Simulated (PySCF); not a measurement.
**C8H21GaS: excited-state calculation**

The run: excited-state calculation of C8H21GaS (Ga(SMe2)Et3). Method and program: TDDFT PBE0/def2-SVPD, vertical, gas phase, core orbitals frozen in the response (PySCF 2.14.0).

The geometry comes from this level: PBE0-D3(BJ)/def2-SVP. It belongs to a series of runs on one base structure; here: donor: NH3 to SMe2.

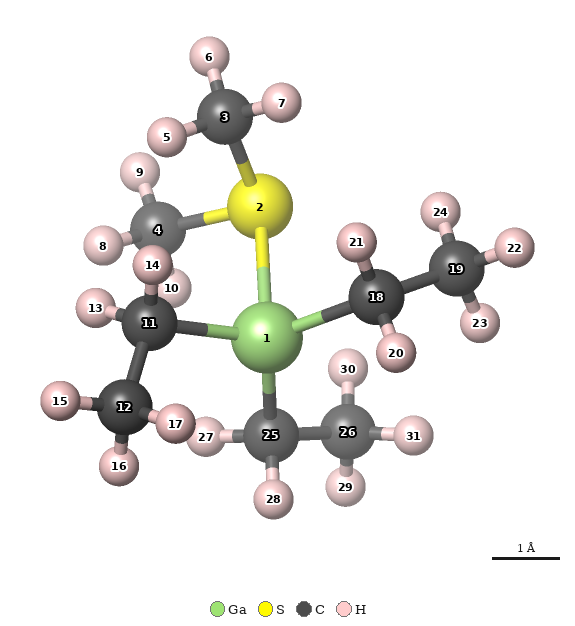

**Figure 1.** The structure as given in the input (ball-and-stick view, seen at a tilt; atoms are numbered from 1 in the order of the input). Sticks mark near contacts. Bond lengths as drawn: C–C 1.53 Å, C–Ga 2.00 to 2.01 Å, C–H 1.10 to 1.11 Å, C–S 1.80 Å and Ga–S 2.57 Å.

### Results in brief

| quantity | value |
| --- | --- |
| outcome | converged |
| total energy | −2639.182016 hartree |
| HOMO | −6.36 eV |
| LUMO | 0.13 eV |
| dipole moment | 3.71 D |
| mean polarisability | 151.02 a.u. |
| lowest singlet excitation | 5.56 eV |
| hardware | 2 CPU threads, shared host |
| wall time | 1.9 min (CPU time 4.1 min) |
| peak memory | 3 GiB |

### Notes

Spin–orbit coupling is left out, which matters for the heavy atoms.

### Input
```
{"job": {"kind": "uv", "xc": "PBE0", "basis": "def2-SVPD", "ip": false, "nstates": 15}, "charge": 0, "multiplicity": 1}
Ga    -0.032894     0.113498    -0.634159
S     -0.041358    -0.042752     1.931069
C      1.273633     1.118208     2.347036
C      0.779278    -1.620889     2.216071
H      2.172995     0.916412     1.748918
H      1.501544     1.069854     3.421010
H      0.895879     2.119878     2.100893
H      1.695307    -1.699574     1.614005
H      1.008257    -1.744797     3.283783
H      0.074513    -2.402523     1.902160
C      1.930991    -0.036588    -1.019157
C      2.192128    -0.352132    -2.492383
H      2.384140    -0.827152    -0.393169
H      2.442999     0.902205    -0.743292
H      3.266791    -0.440234    -2.730550
H      1.718945    -1.301043    -2.795307
H      1.784834     0.429132    -3.156156
C     -0.837539     1.941709    -0.760731
C     -2.083834     2.214305     0.075740
H     -1.063857     2.111437    -1.829689
H     -0.047572     2.676501    -0.521025
H     -2.470588     3.240113    -0.055127
H     -2.905836     1.526155    -0.177360
H     -1.896277     2.080764     1.155215
C     -1.107905    -1.539478    -0.972285
C     -2.490780    -1.596922    -0.331426
H     -0.501784    -2.409893    -0.660655
H     -1.197984    -1.642995    -2.069195
H     -3.023229    -2.541920    -0.538634
H     -2.444040    -1.491680     0.766630
H     -3.138178    -0.780339    -0.688769
```

The first line tells a small driver script what to run in PySCF; the rest is the geometry in Å.

Run as:
```bash
OMP_NUM_THREADS=2 python <driver script> task.json out
```

### What the program printed
```
coarse grid: 107088 points
cycle   1  E = -2639.0612875583  dE = -2.355e-01  |g| = 7.326e-01  |ddm| = 7.811e+00
cycle   2  E = -2639.0032941823  dE =  5.799e-02  |g| = 9.175e-01  |ddm| = 2.729e+00
cycle   3  E = -2639.1815631647  dE = -1.783e-01  |g| = 3.977e-02  |ddm| = 1.585e+00
cycle   4  E = -2639.1818228499  dE = -2.597e-04  |g| = 2.051e-02  |ddm| = 1.341e-01
cycle   5  E = -2639.1819177496  dE = -9.490e-05  |g| = 5.666e-03  |ddm| = 4.557e-02
cycle   6  E = -2639.1819244888  dE = -6.739e-06  |g| = 1.024e-03  |ddm| = 1.662e-02
final grid: 227512 points
cycle   7  E = -2639.1820151411  dE = -5.345e-07  |g| = 1.239e-03  |ddm| = 2.870e-02
cycle   8  E = -2639.1820149107  dE =  2.304e-07  |g| = 1.570e-03  |ddm| = 6.387e-03
cycle   9  E = -2639.1820155240  dE = -6.133e-07  |g| = 9.558e-05  |ddm| = 3.231e-03
cycle  10  E = -2639.1820155265  dE = -2.425e-09  |g| = 2.148e-05  |ddm| = 2.064e-04
cycle  11  E = -2639.1820155266  dE = -1.055e-10  |g| = 9.538e-06  |ddm| = 7.982e-05
```

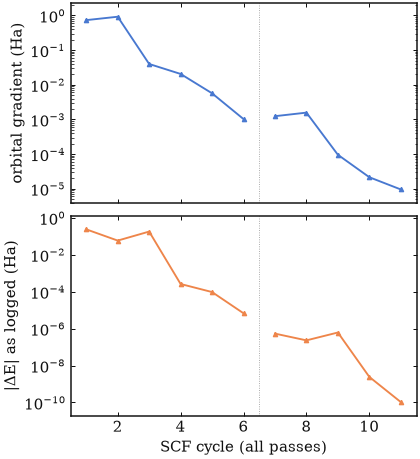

**Figure 2.** Convergence of the self-consistent field: orbital gradient and size of the energy change against the SCF cycle. The dotted line marks the change from a coarse to the final integration grid. The first 6 cycles use a coarse grid, the final grid takes over at cycle 7, and the field converges after 11 cycles in all.

```
converged SCF energy = -2639.1820155266

Static polarisability (au): isotropic 151.020, principal 149.299 150.963 152.799

Singlet excitations
state   eV       nm        f      main configurations
  1   5.5596    223.0   0.00631   H->L+1 0.33, H->L 0.31, H-1->L+1 0.21
  2   5.5691    222.6   0.00452   H->L+1 0.48, H-1->L+1 0.48
  3   5.6345    220.0   0.00963   H->L 0.55, H-1->L+1 0.17, H->L+2 0.11
  4   5.7086    217.2   0.01443   H-1->L 0.74, H-1->L+1 0.12
  5   5.8441    212.2   0.00563   H->L+2 0.80, H->L 0.11
  6   5.9082    209.9   0.00787   H-1->L+2 0.86
  7   6.0504    204.9   0.00015   H-2->L+1 0.82
  8   6.1658    201.1   0.00055   H-1->L+3 0.91
  9   6.1926    200.2   0.01019   H->L+3 0.93
 10   6.4309    192.8   0.01484   H-2->L 0.81, H-2->L+1 0.08
 11   6.7268    184.3   0.00496   H->L+4 0.76
 12   6.7518    183.6   0.00866   H->L+5 0.44, H->L+7 0.22, H-1->L+4 0.13
 13   6.7619    183.4   0.00484   H-1->L+4 0.39, H->L+7 0.18, H-1->L+7 0.14
 14   6.8544    180.9   0.00443   H-1->L+5 0.33, H-1->L+4 0.23, H-1->L+6 0.14
 15   6.8697    180.5   0.01594   H-2->L+2 0.39, H->L+6 0.18, H-1->L+4 0.13

Triplet excitations (Tamm-Dancoff, eV): 5.4670 5.4967 5.5494 5.5890
```

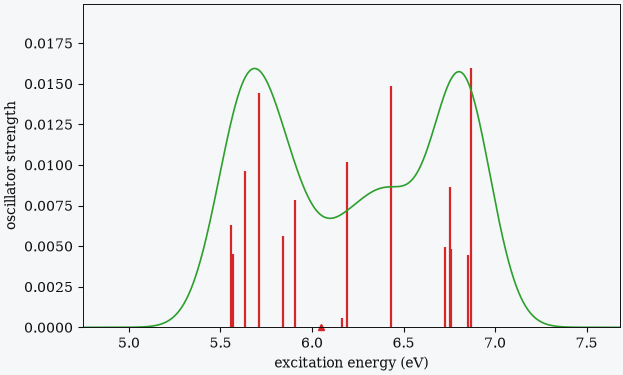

**Figure 3.** Computed excitations as sticks (degenerate states added up, dark ones marked on the axis), with a Gaussian envelope of 0.35 eV full width at half maximum, scaled to the tallest. Of the 15 states the lowest lies at 5.56 eV (f = 0.006); the strongest line is at 6.87 eV, or 180 nm (f = 0.016).

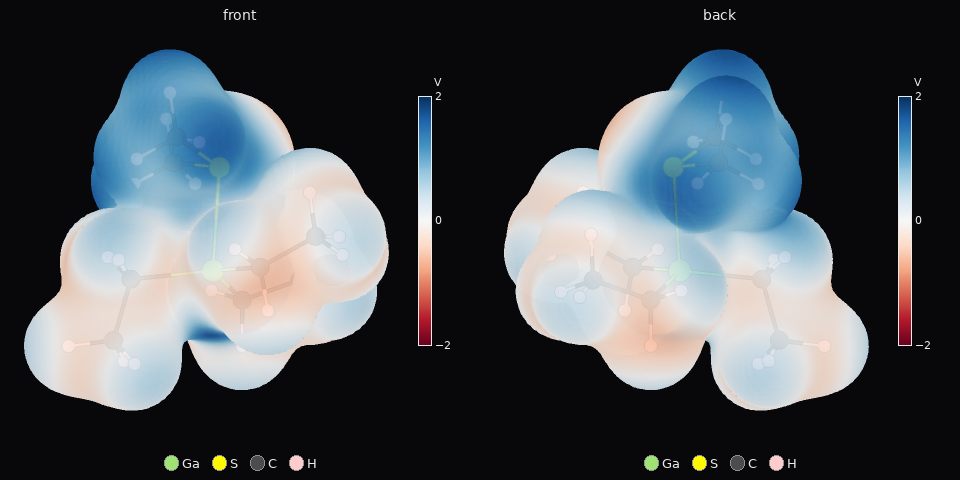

**Figure 4.** The molecular electrostatic potential painted on the density surface at 0.004 e/bohr³, seen face on and from behind; red is negative and blue positive.

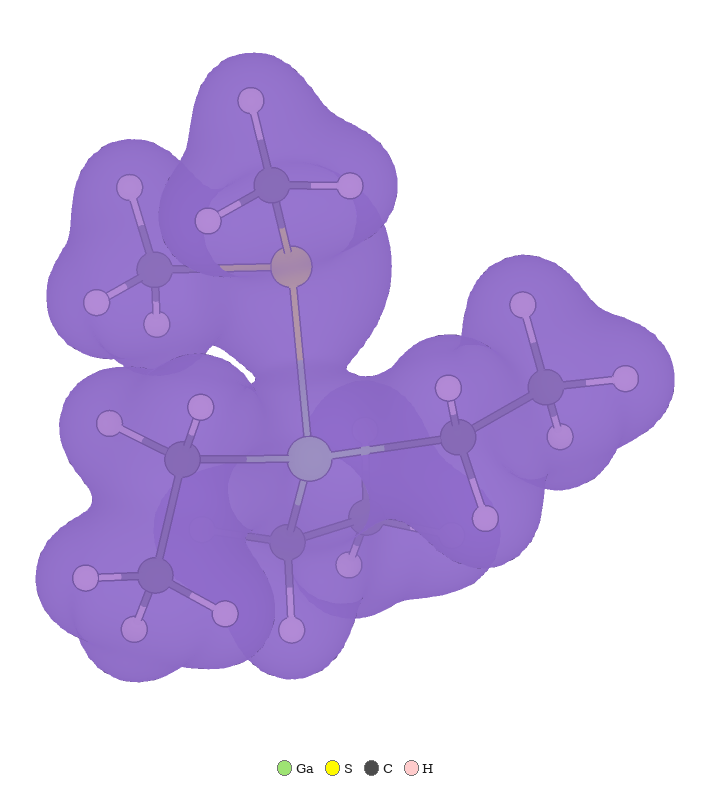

**Figure 5.** Isosurface of the electron density at 0.2 e/Å³ (purple), seen at a tilt. At this value the surface is in one piece. On the grid the lowest density along these lines, outside the cores, is 1.6 e/Å³ (C–C, 1.53 Å), 1.3 e/Å³ (C–S, 1.80 Å), 0.74 e/Å³ (C–Ga, 2.00 Å) and 0.3 e/Å³ (Ga–S, 2.57 Å).

Hardware used: 2 threads of Intel Xeon 6975P-C. The machine was shared with other jobs.
